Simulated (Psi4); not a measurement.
**Run report: HfO₂, property calculation (part 1 of 2)**

- system: HfO₂
- method: OMP2/def2-SVPD, RHF (Psi4 1.11)

A bond length was changed on purpose from its optimised value. The run did not end well.

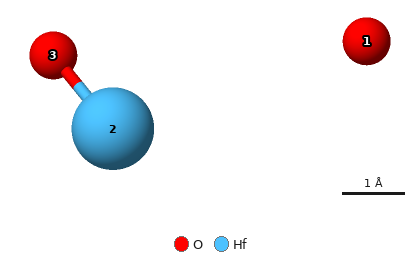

**Figure 1.** The input geometry (ball-and-stick view, seen at a tilt; atoms are numbered from 1 in the order of the input). Sticks mark near contacts.

Input (input.in)
```
memory 1.6 GB

molecule {
  0 1
  O
  Hf 1 r2
  O 2 r3 1 a3

  r2 = 4.4603
  r3 = 1.784018
  a3 = 112.48313
  units angstrom
  no_reorient
  no_com
}

set {
  basis     def2-SVPD
  reference rhf
  scf_type  df
  mp2_type  conv
}

E, wfn = energy('omp2', return_wfn=True)
oeprop(wfn, 'MULLIKEN_CHARGES', 'LOWDIN_CHARGES')
```

Hardware: 1 thread of Intel Xeon @ 2.50GHz (Skylake/Cascade Lake), 64 GiB of memory available, shared host.

Run as:
```bash
psi4 input.in input.out -n 1
```

The program's output
```
Psi4 1.11 release

   => Loading Basis Set <=

    Name: DEF2-SVPD
    Role: ORBITAL
    Keyword: BASIS

    !!!  WARNING: ECP capability is in beta. Please check occupations closely.  !!!

         ---------------------------------------------------------
                                   SCF
                              RHF Reference
                        1 Threads,   1525 MiB Core
         ---------------------------------------------------------

  ==> Geometry <==

    Molecular point group: cs
    Full point group: Cs

    Geometry (in Angstrom), charge = 0, multiplicity = 1:

       Center              X                  Y                   Z               Mass
    ------------   -----------------  -----------------  -----------------  -----------------
         O           -0.124406743945     4.175167620177     0.000000000000    15.994914619570
         HF          -0.124406743945    -0.285132379823     0.000000000000   179.946557000000
         O            1.524011916771    -0.967361185524     0.000000000000    15.994914619570

  Running in cs symmetry.

  Rotational constants: A =      0.44622  B =      0.05424  C =      0.04836 [cm^-1]
  Rotational constants: A =  13377.28962  B =   1625.92764  C =   1449.72272 [MHz]
  Nuclear repulsion =   46.136631274772824

  Charge       = 0
  Multiplicity = 1
  Electrons    = 28
  Nalpha       = 14
  Nbeta        = 14

  ==> Algorithm <==

  SCF Algorithm Type is DF.
  DIIS enabled.
  MOM disabled.
  Fractional occupation disabled.
  Guess Type is SAD.
  Energy threshold   = 1.00e-08
  Density threshold  = 1.00e-08
  Integral threshold = 1.00e-12

  ==> Primary Basis <==

  Basis Set: DEF2-SVPD
    Blend: DEF2-SVPD
    Number of shells: 31
    Number of basis functions: 81
    Number of Cartesian functions: 90
    Spherical Harmonics?: true
    Max angular momentum: 3

  Core potential: DEF2-SVPD
    Number of shells: 4
    Number of ECP primitives: 10
    Number of ECP core electrons: 60
    Max angular momentum: 3

   => Loading Basis Set <=

    Name: (DEF2-SVPD AUX)
    Role: JKFIT
    Keyword: DF_BASIS_SCF

  ==> Integral Setup <==

  DFHelper Memory: AOs need 0.021 GiB; user supplied 1.118 GiB.
  SCF_SUBTYPE=INCORE selected. In-core MEM_DF algorithm will be used.
  Using in-core AOs.

  ==> MemDFJK: Density-Fitted J/K Matrices <==

    J tasked:                   Yes
    K tasked:                   Yes
    wK tasked:                   No
    Memory [MiB]:              1144
    Algorithm:                 Core
    Schwarz Cutoff:           1E-12
    Mask sparsity (%):       4.1762
    Fitting Condition:        1E-10

   => Auxiliary Basis Set <=

  Basis Set: (DEF2-SVPD AUX)
    Blend: DEF2-UNIVERSAL-JKFIT
    Number of shells: 95
    Number of basis functions: 381
    Number of Cartesian functions: 527
    Spherical Harmonics?: true
    Max angular momentum: 6

  Minimum eigenvalue in the overlap matrix is 2.4403708190E-03.
  Reciprocal condition number of the overlap matrix is 5.3564718664E-04.
    Using symmetric orthogonalization.

  ==> Pre-Iterations <==

  SCF Guess: Superposition of Atomic Densities via on-the-fly atomic UHF (no occupation information).

   -------------------------
    Irrep   Nso     Nmo
   -------------------------
     A'        56      56
     A"        25      25
   -------------------------
    Total      81      81
   -------------------------

  ==> Iterations <==

                           Total Energy        Delta E     RMS |[F,P]|

   @DF-RHF iter SAD:  -195.17402108974431   -1.95174e+02   0.00000e+00
    Occupation by irrep:
             Ap   App
    DOCC [    10,    4 ]
    NA   [    10,    4 ]
    NB   [    10,    4 ]

   @DF-RHF iter   1:  -195.46333657771697   -2.89315e-01   2.00729e-02 DIIS/ADIIS
    Occupation by irrep:
             Ap   App
    DOCC [    11,    3 ]
    NA   [    11,    3 ]
    NB   [    11,    3 ]

   @DF-RHF iter   2:  -175.70051977762606    1.97628e+01   5.28961e-02 DIIS/ADIIS
   @DF-RHF iter   3:  -196.30149813132866   -2.06010e+01   8.90261e-03 DIIS/ADIIS
   @DF-RHF iter   4:  -188.69454596904609    7.60695e+00   2.78105e-02 DIIS/ADIIS
   @DF-RHF iter   5:  -196.70048199059968   -8.00594e+00   6.92094e-03 DIIS/ADIIS
   @DF-RHF iter   6:  -196.79451067810979   -9.40287e-02   3.71949e-03 DIIS/ADIIS
   @DF-RHF iter   7:  -196.82366854401158   -2.91579e-02   2.78543e-03 DIIS/ADIIS
   @DF-RHF iter   8:  -196.83728782567297   -1.36193e-02   1.38889e-03 DIIS/ADIIS
   @DF-RHF iter   9:  -196.84151719123690   -4.22937e-03   4.53607e-04 DIIS/ADIIS
   @DF-RHF iter  10:  -196.84227282688553   -7.55636e-04   1.39135e-04 DIIS/ADIIS
   @DF-RHF iter  11:  -196.84241858982068   -1.45763e-04   3.09131e-05 DIIS
[... 50 lines of further cycles ...]
   @DF-RHF iter  62:  -196.84255793417074   -1.15228e-07   1.57585e-06 DIIS
   @DF-RHF iter  63:  -196.84255823778557   -3.03615e-07   7.69987e-07 DIIS
   @DF-RHF iter  64:  -196.84255837677534   -1.38990e-07   2.01095e-06 DIIS
   @DF-RHF iter  65:  -196.84255842849373   -5.17184e-08   1.16192e-07 DIIS
   @DF-RHF iter  66:  -196.84255843377275   -5.27902e-09   3.53029e-07 DIIS
   @DF-RHF iter  67:  -196.84255843419911   -4.26354e-10   3.10408e-07 DIIS
   @DF-RHF iter  68:  -196.84255843443336   -2.34252e-10   9.82460e-08 DIIS
   @DF-RHF iter  69:  -196.84255843446641   -3.30544e-11   1.52459e-08 DIIS
   @DF-RHF iter  70:  -196.84255843446886   -2.44427e-12   1.75175e-08 DIIS
   @DF-RHF iter  71:  -196.84255843447005   -1.19371e-12   9.14730e-09 DIIS
  Energy and wave function converged.

  ==> Post-Iterations <==

    Orbital Energies [Eh]
    ---------------------

    Doubly Occupied:

       1Ap   -20.721483     2Ap   -20.516081     3Ap    -2.968040
       4Ap    -1.669074     1App   -1.632756     5Ap    -1.632546
       6Ap    -1.252604     7Ap    -1.132998     8Ap    -0.599970
       2App   -0.599635     9Ap    -0.475124     3App   -0.452264
      10Ap    -0.452247    11Ap    -0.275677

    Virtual:

      12Ap    -0.041105     4App    0.014672    13Ap     0.021322
      14Ap     0.034285     5App    0.044707    15Ap     0.046209
      16Ap     0.102934    17Ap     0.114732     6App    0.116842
      18Ap     0.143199    19Ap     0.183076     7App    0.192704
      20Ap     0.201448    21Ap     0.206177     8App    0.211248
      22Ap     0.247861     9App    0.265176    23Ap     0.266059
      24Ap     0.275067    10App    0.296304    25Ap     0.299583
      11App    0.321061    26Ap     0.331098    27Ap     0.363452
      28Ap     0.379596    29Ap     0.522337    12App    0.556269
      30Ap     0.558753    13App    0.570351    31Ap     0.574611
      32Ap     0.594653    14App    0.622607    33Ap     0.652998
      34Ap     0.819773    15App    0.822997    35Ap     0.833132
      16App    0.908653    36Ap     0.914070    17App    1.025665
      37Ap     1.026239    38Ap     1.047886    18App    1.067227
      39Ap     1.079816    19App    1.201352    40Ap     1.229929
      20App    1.313100    41Ap     1.314760    42Ap     1.340734
      43Ap     1.397593    44Ap     1.441500    21App    1.563534
      45Ap     1.567497    46Ap     1.585646    47Ap     1.732736
      48Ap     2.104553    49Ap     3.053916    22App    3.060478
      50Ap     3.076645    23App    3.092724    51Ap     3.098353
      24App    3.228916    52Ap     3.233717    25App    3.307344
      53Ap     3.309517    54Ap     3.552152    55Ap    72.356534
      56Ap   707.387232

    Final Occupation by Irrep:
             Ap   App
    DOCC [    11,    3 ]
    NA   [    11,    3 ]
    NB   [    11,    3 ]

  @DF-RHF Final Energy:  -196.84255843447005

   => Energetics <=

    Nuclear Repulsion Energy =             46.1366312747728244
    One-Electron Energy =                -377.1973832384998104
    Two-Electron Energy =                 134.2181935292569506
    Total Energy =                       -196.8425584344700496

Computation Completed

Properties will be evaluated at   0.000000,   0.000000,   0.000000 [a0]

Properties computed using the SCF density matrix

 Multipole Moments:

 ------------------------------------------------------------------------------------
     Multipole            Electronic (a.u.)      Nuclear  (a.u.)        Total (a.u.)
 ------------------------------------------------------------------------------------

 L = 1.  Multiply by 2.5417464519 to convert [e a0] to [Debye]
 Dipole X            :        -20.1008598           18.3378276           -1.7630322
 Dipole Y            :        -41.3729240           42.0291397            0.6562157
 Dipole Z            :          0.0000000            0.0000000            0.0000000
 Magnitude           :                                                    1.8811969

 ------------------------------------------------------------------------------------

	total time  =          3 seconds =       0.05 minutes
 MINTS: Wrapper to libmints.

   Calculation information:
      Number of threads:                 1
      Number of atoms:                   3
      Number of AO shells:              31
      Number of SO shells:              31
      Number of primitives:             50
      Number of atomic orbitals:        90
      Number of basis functions:        81

      Number of irreps:                  2
      Integral cutoff                 1.00e-12
      Number of functions per irrep: [  56   25 ]

 OEINTS: Overlap, kinetic, potential, dipole, and quadrupole integrals
         stored in file 35.

      Computing two-electron integrals...done
      Computed 2044502 non-zero two-electron integrals.
        Stored in file 33.

  Module OCC Options:
  ----------------------------------------------------------------------------
  ACTIVE                        => (empty)
  BASIS_RELATIVISTIC            => (empty)
  BENCH                         => (empty)
  CACHELEVEL                    => (empty)
  CCL_ENERGY                    => (empty)
  CC_MAXITER                    => (empty)
  CC_TYPE                       => (empty)
  CEPA_OS_SCALE                 => (empty)
  CEPA_SOS_SCALE                => (empty)
  CEPA_SS_SCALE                 => (empty)
  CEPA_TYPE                     => (empty)
  CI_TYPE                       => (empty)
  CUBEPROP_BASIS_FUNCTIONS      => (empty)
  CUBEPROP_FILEPATH             => (empty)
  CUBEPROP_ISOCONTOUR_THRESHOLD => (empty)
  CUBEPROP_ORBITALS             => (empty)
  CUBEPROP_TASKS                => (empty)
  CUBIC_BASIS_TOLERANCE         => (empty)
  CUBIC_BLOCK_MAX_POINTS        => (empty)
  CUBIC_GRID_OVERAGE            => (empty)
  CUBIC_GRID_SPACING            => (empty)
  CUTOFF                        => (empty)
  DDX                           => (empty)
  DEBUG                         => (empty)
  DERTYPE                       => (empty)
  DF_BASIS_CC                   => (empty)
  DIE_IF_NOT_CONVERGED          => (empty)
  DIIS_MAX_VECS                 => (empty)
  DIIS_MIN_VECS                 => (empty)
  DKH_ORDER                     => (empty)
  DOCC                          => (empty)
  DO_DIIS                       => (empty)
  DO_LEVEL_SHIFT                => (empty)
  DO_SCS                        => (empty)
  DO_SOS                        => (empty)
  E3_SCALE                      => (empty)
  EA_POLES                      => (empty)
  EKT_EA                        => (empty)
  EKT_IP                        => (empty)
  EP_EA_POLES                   => (empty)
  EP_IP_POLES                   => (empty)
  EP_MAXITER                    => (empty)
  EXTERNAL_POTENTIAL_SYMMETRY   => (empty)
  E_CONVERGENCE                 => 1e-06           !
  FREEZE_CORE                   => (empty)
  FREEZE_CORE_POLICY            => (empty)
  FROZEN_DOCC                   => (empty)
  FROZEN_UOCC                   => (empty)
  INTEGRAL_PACKAGE              => (empty)
  IP_POLES                      => (empty)
```

The Psi4 run behind this (3 atoms in its input) lasted 37 s of wall time on one thread of Intel Xeon Platinum 8259CL (Skylake/Cascade Lake). The machine was shared with other jobs, which can slow a run.
